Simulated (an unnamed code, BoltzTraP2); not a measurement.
## Strain and the band edges of Sr2SO (invented, alpha-NaFeO2 type)

Wanted: volume and shear deformation potentials of Sr2SO (invented, alpha-NaFeO2 type), with elastic constants from the same runs. The cell was relaxed beforehand at this level; its volume lies 1.5 % over that of the starting entry.

Method: DFT PBE, scalar-relativistic, plane waves, PAW, in the unnamed code.

### Step 1. The starting structure

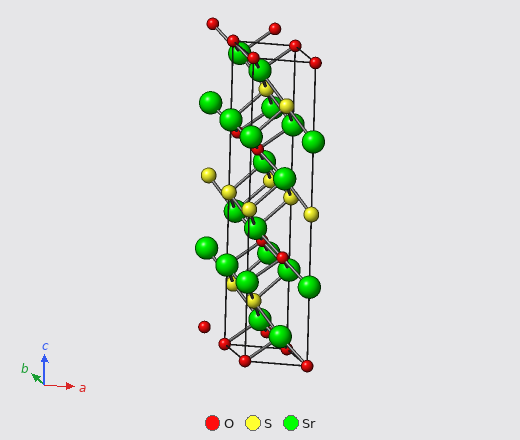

The cell as given, slightly off an axis (oxygen red, sulfur yellow, strontium green). 1×2×1 cells are drawn. This picture shows the conventional cell, with its axes. Bonds to atoms that aren't drawn are left out. Some periodic images of atoms are drawn too.

### Step 2. Tight relaxation

The runs that follow take small differences, which need a base closer to rest than an ordinary relaxation gives.

File input.yaml:

```yaml
crystal:
  lattice:
    - [1.9794680156, 1.1428463917, 6.564552342]
    - [-1.9794680156, 1.1428463917, 6.564552342]
    - [0.0, -2.2856927833, 6.564552342]
  atoms:
    - { symbol: O, position: [1.0, 0.0, 0.0] }
    - { symbol: S, position: [0.5, 0.5, 0.5] }
    - { symbol: Sr, position: [0.2603313032, 0.2603313032, 0.2603313032] }
    - { symbol: Sr, position: [0.7396686968, 0.7396686968, 0.7396686968] }
kpoints:
  mp_grid: { grid: [9, 9, 9] }
hamiltonian:
  xc: pbe
scf:
  occupations: { method: fixed }
output:
  forces: true
  stress: true
  eigenvalues: true
relax:
  adjacent_minimum: "off"
  f_tol: 0.001
  max_steps: 60
  cell: { stress_tol: 0.01 }
```

On the command line:

```bash
dft run input.yaml --threads 2 --pin off --max-ram 5120MiB --backend cpu --events-out ev --progress --plain --runs-dir out
```

Numbers of over 12 decimals in the logs are rounded to 6 here.

What it wrote:

```text
[...]
cell:  # Å, volume = 89.1031 Å³
    - [1.979468, 1.142846, 6.564552]
    - [-1.979468, 1.142846, 6.564552]
    - [0.0, -2.285693, 6.564552]
  atoms:
    - { symbol: O, position: [1.0, 0.0, 5.551115123125783e-17] }
    - { symbol: S, position: [0.5, 0.5, 0.5] }
    - { symbol: Sr, position: [0.2603313032, 0.2603313032, 0.2603313032] }
    - { symbol: Sr, position: [0.7396686968, 0.7396686968, 0.739669] }
[key lines of the parts left out:]
SCF converged after 6 iterations
Free energy (F): -8564.826178 eV
Fermi energy:    6.924942 eV
P = ⅓ Tr σ = -0.0026 GPa (-0.026 kbar)
```

Run time: 7.8 s. Hardware: 2 threads of Arm Neoverse V2, shared host; peak memory 0.43 GiB.

Little changed from the start: no atom moved by 0.005 Å and no cell edge by 0.1 %.

Numbers from this step:

| Item | Value |
| --- | --- |
| free energy | -8564.8262 eV |
| pressure | -0.002578 GPa |
| energy per atom | -2141.2065 eV |
| volume per atom | 22.28 Å³ |
| VBM k | 0, 0, 0 |
| CBM k | 0.1111, -0.4444, -0.4444 |
| gap on the ground-state mesh | 2.516 eV |
| direct gap on the ground-state mesh | 2.940 eV |

### Step 3. Effective masses

Central differences along 13 directions give the curvature at each extremum. Two step lengths are used, which the caption names.

input.yaml, the sections that differ from step 2:

```yaml
scf:
  occupations: { method: gaussian, width: 0.01 }
  n_extra_bands: 10
output:
  eigenvalues: true
  eigenstates:
    kpoints:
      - [0.0, -0.5, -0.5]
      - [0.002520337, -0.502520337, -0.5]
      - [0.001455117, -0.498544883, -0.502910234]
      - [0.008358248, -0.491641752, -0.491641752]
      - [0.002811071, -0.500753224, -0.502057847]
      - [0.000753224, -0.502811071, -0.497942153]
      - [0.007692321, -0.495871974, -0.494089826]
      - [-0.004128026, -0.507692321, -0.505910174]
      [... 151 more points cut here ...]
checkpoint:
  read: start.run
  write: ck
  compress: false
  write_wavefunctions: false
  write_every: 100000
# crystal, kpoints, hamiltonian: as in step 2
# relax: removed
```

What it wrote:

```text
Warning: checkpoint.read: basis.xc_grid differs: saved 2, current 1 (points along each axis for each point of the dense box; where the key is left out runs that use forces, runs that use the stress, dielectric runs by a finite field, finite-displacement phonons, runs of phonons.displacement_patterns under a GGA or a meta-GGA, phonons by method: dfpt, dielectric runs by the response, runs on support functions, runs on [...]
[...]
--- Band table (eV; the first three rows and the last of 85) ---
  k-point 0: bands = [... 12 lower, 5.4738, 6.5225, 6.9250, 6.9250, 9.9578, 11.6279, 11.7365, 11.7365, ... 6 higher]
  k-point 1: bands = [... 12 lower, 5.5035, 6.3413, 6.5400, 6.8342, 10.3139, 11.4741, 12.0122, 12.0342, ... 6 higher]
  k-point 2: bands = [... 12 lower, 5.5720, 5.7822, 6.2221, 6.6340, 10.8899, 11.1067, 12.2327, 12.7153, ... 6 higher]
  k-point 84: bands = [... 12 lower, 5.6144, 5.8380, 6.4801, 6.6478, 10.7741, 11.4616, 12.0435, 12.5636, ... 6 higher]
[key lines of the parts left out:]
SCF converged after 7 iterations
Free energy (F): -8564.826241 eV
Fermi energy:    8.182787 eV
```

It took 9 s on 2 threads; peak memory 0.42 GiB; 18 s of CPU time.

Numbers from this step:

| Property | Result |
| --- | --- |
| energy per atom | -2141.2066 eV |
| gap | 2.472 eV |
| least direct gap at the extrema | 2.902 eV |

Principal masses from central differences at 0.008 and 0.03 1/Å; none where several bands meet, where no mass tensor could be fitted or where the gap at the point is too small for a parabola. Band extrema:

```
      band  point  k1    k2    k3  valleys in the zone  degeneracy  E - E_VBM (eV)  direct gap there (eV)  m1 (m_e)  m2 (m_e)  m3 (m_e)  DOS mass of one valley (m_e)  conductivity mass (m_e)  non-parabolicity (1/eV)
conduction      F   0  -0.5  -0.5                    3           1           2.472                  2.902     0.334     0.379      1.33                         0.553                     0.47                        -
conduction      Γ   0     0     0                    1           1           3.033                  3.033     0.295     0.367     0.367                         0.342                     0.34                        -
   valence      Γ   0     0     0                    1           2               0                  3.033         -         -         -                             -                        -                        -
```

The refined gap is 2.472 eV, 44 meV under the value on the ground-state mesh, which misses an extremum.

### Step 4. Strained cell: uniform, +0.5 %

Uniform scaling of the cell gives the volume potentials and the stiffness against it.

The cell differs from the one that the last finished run ended in (a 6.951 → 6.986 Å, b 6.951 → 6.986 Å, c 6.951 → 6.986 Å).

File input.yaml:

```yaml
crystal:
  lattice:
    - [1.9893653557, 1.1485606236, 6.5973751037]
    - [-1.9893653557, 1.1485606236, 6.5973751037]
    - [0.0, -2.2971212472, 6.5973751037]
  atoms:
    - { symbol: O, position: [1.0, 0.0, 0.0] }
    - { symbol: S, position: [0.5, 0.5, 0.5] }
    - { symbol: Sr, position: [0.2603313032, 0.2603313032, 0.2603313032] }
    - { symbol: Sr, position: [0.7396686968, 0.7396686968, 0.7396686968] }
kpoints:
  mp_grid: { grid: [6, 6, 6] }
hamiltonian:
  xc: pbe
scf:
  occupations: { method: gaussian, width: 0.01 }
  n_extra_bands: 8
output:
  forces: true
  stress: true
  eigenvalues: true
  eigenstates:
    kpoints:
      - [0.0, 0.5, 0.5]
      - [0.5, 0.0, 0.5]
      - [0.5, 0.5, 0.0]
      - [0.0, 0.0, 0.0]
      - [0.0, 0.0, 0.0]
  write_potential: true
  volumetric_format: npy
relax:
  adjacent_minimum: "off"
  f_tol: 0.002
  max_steps: 30
```

What it wrote:

```text
[...]
--- Relaxed structure (3 steps of the walk, 2 accepted, 0 SCFs on fresh bases) ---
  F+E_penalty+E_count = -8564.82200068 eV   max|allowed force component| = 2.209e-4 eV/Å
  atoms:
    - { symbol: O, position: [1.0, 5.551115123125783e-17, 0.0] }
    - { symbol: S, position: [0.5, 0.5, 0.500000] }
    - { symbol: Sr, position: [0.260202, 0.260202, 0.260202] }
    - { symbol: Sr, position: [0.739798, 0.739798, 0.739798] }
[key lines of the parts left out:]
SCF converged after 6 iterations
Free energy (F): -8564.822001 eV
Fermi energy:    8.012199 eV
P = ⅓ Tr σ = -0.8818 GPa (-8.818 kbar)
```

The job ended after 5.5 s (2 threads; peak memory 0.38 GiB).

No atom moved by 0.005 Å in the relaxation.

From the run's Fermi level; bands 1 to 16 are filled. Levels at the listed points:

```
 k1   k2   k3  band 14 (eV)  band 15 (eV)  band 16 (eV)  band 17 (eV)  band 18 (eV)  band 19 (eV)
  0  0.5  0.5        -2.451        -1.925        -1.677          1.25         4.489         4.569
0.5    0  0.5        -2.451        -1.925        -1.677          1.25         4.489         4.569
0.5  0.5    0        -2.451        -1.925        -1.677          1.25         4.489         4.569
  0    0    0        -1.636         -1.25         -1.25         1.714         3.443         3.559
  0    0    0        -1.636         -1.25         -1.25         1.714         3.443         3.559
```

The pressure is -0.88 GPa.

### Step 5. Strained cell: uniform, -0.5 %

The opposite sign, so that central differences cancel the even orders.

The cell differs from the one that the last finished run ended in (a 6.986 → 6.916 Å, b 6.986 → 6.916 Å, c 6.986 → 6.916 Å).

Edit input.yaml of step 4 so:

```diff
@@ -2,5 +2,5 @@
   lattice:
-    - [1.9893653557, 1.1485606236, 6.5973751037]
-    - [-1.9893653557, 1.1485606236, 6.5973751037]
-    - [0.0, -2.2971212472, 6.5973751037]
+    - [1.9695706755, 1.1371321597, 6.5317295803]
+    - [-1.9695706755, 1.1371321597, 6.5317295803]
+    - [0.0, -2.2742643194, 6.5317295803]
   atoms:
```

What it wrote:

```text
[...]
Crystal: 4 atoms, lattice volume = 87.773 Å³
Basis set: ecut = 420 eV, 1749 PW (Γ), FFT grids on a1−a2, a2, −a2+a3, exchange–correlation on 54×96×54 points (8 copies of the dense FFT grid, shifted against one another)
Bands: 24, of which v1, the nominal top of the filled ones, is band 16 counted from 1 (15 counted from 0)
Symmetry: 12 space group operations
[...]
--- Relaxed structure (3 steps of the walk, 2 accepted, 0 SCFs on fresh bases) ---
  F+E_penalty+E_count = -8564.82187057 eV   max|allowed force component| = 1.351e-4 eV/Å
  atoms:
    - { symbol: O, position: [1.0, -5.551115123125783e-17, 0.0] }
    - { symbol: S, position: [0.500000, 0.500000, 0.500000] }
    - { symbol: Sr, position: [0.260453, 0.260453, 0.260453] }
    - { symbol: Sr, position: [0.739547, 0.739547, 0.739547] }
[key lines of the parts left out:]
SCF converged after 6 iterations
Free energy (F): -8564.821871 eV
Fermi energy:    8.312513 eV
P = ⅓ Tr σ = 0.9470 GPa (9.470 kbar)
```

The job ended after 5.3 s (2 threads; peak memory 0.37 GiB; 10 s of CPU time).

No atom moved by 0.005 Å in the relaxation.

From the run's Fermi level; bands 1 to 16 are filled. Levels at the listed points:

| k1 | k2 | k3 | band 14 (eV) | band 15 (eV) | band 16 (eV) | band 17 (eV) | band 18 (eV) | band 19 (eV) |
| --- | --- | --- | --- | --- | --- | --- | --- | --- |
| 0 | 0.5 | 0.5 | -2.476 | -1.924 | -1.654 | 1.22 | 4.609 | 4.718 |
| 0.5 | 0 | 0.5 | -2.476 | -1.924 | -1.654 | 1.22 | 4.609 | 4.718 |
| 0.5 | 0.5 | 0 | -2.476 | -1.924 | -1.654 | 1.22 | 4.609 | 4.718 |
| 0 | 0 | 0 | -1.64 | -1.22 | -1.22 | 1.882 | 3.492 | 3.592 |
| 0 | 0 | 0 | -1.64 | -1.22 | -1.22 | 1.882 | 3.492 | 3.592 |

The pressure is 0.95 GPa.

### Step 6. Strained cell: along x, +0.5 %

A stretch along x gives the potentials and stresses for that axis.

Edit input.yaml of step 5 so:

```diff
@@ -2,5 +2,5 @@
   lattice:
-    - [1.9695706755, 1.1371321597, 6.5317295803]
-    - [-1.9695706755, 1.1371321597, 6.5317295803]
-    - [0.0, -2.2742643194, 6.5317295803]
+    - [1.9893653557, 1.1428463917, 6.564552342]
+    - [-1.9893653557, 1.1428463917, 6.564552342]
+    - [0.0, -2.2856927833, 6.564552342]
   atoms:
```

What it wrote:

```text
[...]
Crystal: 4 atoms, lattice volume = 89.549 Å³
Basis set: ecut = 420 eV, 1763 PW (Γ), FFT grids on a1−a2, a2, −a2+a3, exchange–correlation on 54×96×54 points (8 copies of the dense FFT grid, shifted against one another)
Bands: 24, of which v1, the nominal top of the filled ones, is band 16 counted from 1 (15 counted from 0)
Symmetry: 4 space group operations
[...]
--- Relaxed structure (3 steps of the walk, 3 accepted, 0 SCFs on fresh bases) ---
  F+E_penalty+E_count = -8564.82508508 eV   max|allowed force component| = 6.670e-4 eV/Å
  atoms:
    - { symbol: O, position: [1.000000, 0.0, -5.551115123125783e-17] }
    - { symbol: S, position: [0.500000, 0.500000, 0.5] }
    - { symbol: Sr, position: [0.259485, 0.259485, 0.261905] }
    - { symbol: Sr, position: [0.740515, 0.740515, 0.738095] }
[key lines of the parts left out:]
SCF converged after 6 iterations
Free energy (F): -8564.825085 eV
Fermi energy:    8.109132 eV
P = ⅓ Tr σ = -0.2958 GPa (-2.958 kbar)
```

The job ended after 10 s (2 threads; peak memory 0.42 GiB; 20 s of CPU time).

Step by step:

```csv
step,energy less that of the first step (eV),largest force component (eV/Å)
1,0.0000,0.0163
2,0.0000,0.0335
3,-0.0001,0.0007
```

The run keeps the 4 symmetry operations that it works with, so distortions that break them were not tested.

The relaxed structure:

```cif
data_structure
_symmetry_space_group_name_H-M 'P 1'
_symmetry_Int_Tables_number 1
_cell_length_a 6.9539
_cell_length_b 6.9539
_cell_length_c 6.9511
_cell_angle_alpha 33.126
_cell_angle_beta 33.126
_cell_angle_gamma 33.247
_cell_volume 89.55
loop_
_atom_site_label
_atom_site_type_symbol
_atom_site_fract_x
_atom_site_fract_y
_atom_site_fract_z
_atom_site_occupancy
O1 O 0.00000 0.00000 0.00000 1
S2 S 0.50000 0.50000 0.50000 1
Sr3 Sr 0.25948 0.25948 0.26191 1
Sr4 Sr 0.74052 0.74052 0.73809 1
```

From the run's Fermi level; bands 1 to 16 are filled. Levels at the listed points:

```
 k1   k2   k3  band 14 (eV)  band 15 (eV)  band 16 (eV)  band 17 (eV)  band 18 (eV)  band 19 (eV)
  0  0.5  0.5        -2.454        -1.922        -1.666         1.246         4.528          4.62
0.5    0  0.5        -2.454        -1.922        -1.666         1.246         4.528          4.62
0.5  0.5    0         -2.45        -1.915        -1.691         1.235         4.543         4.622
  0    0    0         -1.63        -1.258        -1.235         1.777         3.464         3.543
  0    0    0         -1.63        -1.258        -1.235         1.777         3.464         3.543
```

From the first step to the last the energy fell by 0.000 eV, and the largest move was 0.006 Å (Sr3 and 1 other atom alike).

### Step 7. Strained cell: along x, -0.5 %

The same strain reversed: the difference of the two runs gives the linear term.

Edit input.yaml of step 6 so:

```diff
@@ -2,4 +2,4 @@
   lattice:
-    - [1.9893653557, 1.1428463917, 6.564552342]
-    - [-1.9893653557, 1.1428463917, 6.564552342]
+    - [1.9695706755, 1.1428463917, 6.564552342]
+    - [-1.9695706755, 1.1428463917, 6.564552342]
     - [0.0, -2.2856927833, 6.564552342]
```

What it wrote:

```text
[...]
Crystal: 4 atoms, lattice volume = 88.658 Å³
Basis set: ecut = 420 eV, 1751 PW (Γ), FFT grids on a1−a2, a2, −a2+a3, exchange–correlation on 54×96×54 points (8 copies of the dense FFT grid, shifted against one another)
Bands: 24, of which v1, the nominal top of the filled ones, is band 16 counted from 1 (15 counted from 0)
Symmetry: 4 space group operations
[...]
--- Relaxed structure (4 steps of the walk, 4 accepted, 0 SCFs on fresh bases) ---
  F+E_penalty+E_count = -8564.82506360 eV   max|allowed force component| = 8.639e-6 eV/Å
  atoms:
    - { symbol: O, position: [1.0, 5.551115123125783e-17, 5.551115123125783e-17] }
    - { symbol: S, position: [0.500000, 0.500000, 0.500000] }
    - { symbol: Sr, position: [0.261158, 0.261158, 0.258757] }
    - { symbol: Sr, position: [0.738842, 0.738842, 0.741243] }
[key lines of the parts left out:]
SCF converged after 6 iterations
Free energy (F): -8564.825064 eV
Fermi energy:    8.219342 eV
P = ⅓ Tr σ = 0.3079 GPa (3.079 kbar)
```

Run time: 13 s. Hardware: 2 threads; peak memory 0.42 GiB; 26 s of CPU time.

The steps of the relaxation:

```
step  energy less that of the first step (eV)  largest force component (eV/Å)
   1                                   0.0000                          0.0163
   2                                   0.0000                          0.0242
   3                                  -0.0001                          0.0045
   4                                  -0.0001                          0.0000
```

The run keeps the 4 symmetry operations that it works with, so distortions that break them were not tested.

Final coordinates:

```xyz
4
Lattice="1.9696 1.1428 6.5646 -1.9696 1.1428 6.5646 0.0000 -2.2857 6.5646" Properties=species:S:1:pos:R:3 pbc="T T T"
O     1.9696    1.1428    6.5646
S     0.0000    0.0000    9.8468
Sr    0.0000    0.0055    5.1274
Sr    0.0000   -0.0055   14.5663
```

From the run's Fermi level; bands 1 to 16 are filled. Levels at the listed points:

```
 k1   k2   k3  band 14 (eV)  band 15 (eV)  band 16 (eV)  band 17 (eV)  band 18 (eV)  band 19 (eV)
  0  0.5  0.5        -2.481        -1.934        -1.672         1.219         4.562          4.66
0.5    0  0.5        -2.481        -1.934        -1.672         1.219         4.562          4.66
0.5  0.5    0        -2.486         -1.94        -1.646          1.23         4.548         4.659
  0    0    0        -1.652        -1.243        -1.219          1.81         3.462         3.562
  0    0    0        -1.652        -1.243        -1.219          1.81         3.462         3.562
```

From the first step to the last the energy fell by 0.000 eV, and the largest move was 0.006 Å (Sr3 and 1 other atom alike).

### Step 8. Strained cell: along z, +0.5 %

A stretch along z gives the potentials and stresses for that axis.

The cell differs from the one that the last finished run ended in (a 6.948 → 6.982 Å, b 6.948 → 6.982 Å, c 6.951 → 6.982 Å).

Edit input.yaml of step 7 so:

```diff
@@ -2,5 +2,5 @@
   lattice:
-    - [1.9695706755, 1.1428463917, 6.564552342]
-    - [-1.9695706755, 1.1428463917, 6.564552342]
-    - [0.0, -2.2856927833, 6.564552342]
+    - [1.9794680156, 1.1428463917, 6.5973751037]
+    - [-1.9794680156, 1.1428463917, 6.5973751037]
+    - [0.0, -2.2856927833, 6.5973751037]
   atoms:
```

What it wrote:

```text
[...]
Crystal: 4 atoms, lattice volume = 89.549 Å³
Basis set: ecut = 420 eV, 1757 PW (Γ), FFT grids on a1−a2, a2, −a2+a3, exchange–correlation on 54×96×54 points (8 copies of the dense FFT grid, shifted against one another)
Bands: 24, of which v1, the nominal top of the filled ones, is band 16 counted from 1 (15 counted from 0)
Symmetry: 12 space group operations
[...]
--- Relaxed structure (3 steps of the walk, 2 accepted, 0 SCFs on fresh bases) ---
  F+E_penalty+E_count = -8564.82494650 eV   max|allowed force component| = 4.952e-5 eV/Å
  atoms:
    - { symbol: O, position: [1.0, 0.0, 0.0] }
    - { symbol: S, position: [0.500000, 0.500000, 0.5] }
    - { symbol: Sr, position: [0.260265, 0.260265, 0.260265] }
    - { symbol: Sr, position: [0.739735, 0.739735, 0.739735] }
[key lines of the parts left out:]
SCF converged after 6 iterations
Free energy (F): -8564.824947 eV
Fermi energy:    8.119184 eV
P = ⅓ Tr σ = -0.3056 GPa (-3.056 kbar)
```

Elapsed: 5.6 s, on 2 threads; peak memory 0.37 GiB; 11 s of CPU time.

From the run's Fermi level; bands 1 to 16 are filled. Levels at the listed points:

| k1 | k2 | k3 | band 14 (eV) | band 15 (eV) | band 16 (eV) | band 17 (eV) | band 18 (eV) | band 19 (eV) |
| --- | --- | --- | --- | --- | --- | --- | --- | --- |
| 0 | 0.5 | 0.5 | -2.48 | -1.939 | -1.664 | 1.233 | 4.515 | 4.609 |
| 0.5 | 0 | 0.5 | -2.48 | -1.939 | -1.664 | 1.233 | 4.515 | 4.609 |
| 0.5 | 0.5 | 0 | -2.48 | -1.939 | -1.664 | 1.233 | 4.515 | 4.609 |
| 0 | 0 | 0 | -1.657 | -1.233 | -1.233 | 1.749 | 3.442 | 3.58 |
| 0 | 0 | 0 | -1.657 | -1.233 | -1.233 | 1.749 | 3.442 | 3.58 |

(Part 1 of 2 ends here.)

[Launcher and loader lines and one remark on files are left out of these logs.]

[Logs are printed without paths, hosts, clocks, repeated set-up lines and the standing remarks that a program may print on its own settings, such as how far it seeks lower states.]

[Hosts, paths, dates, database ids (printed as entryN), source tags and the programs' standing remarks are cut or masked in the printed files.]
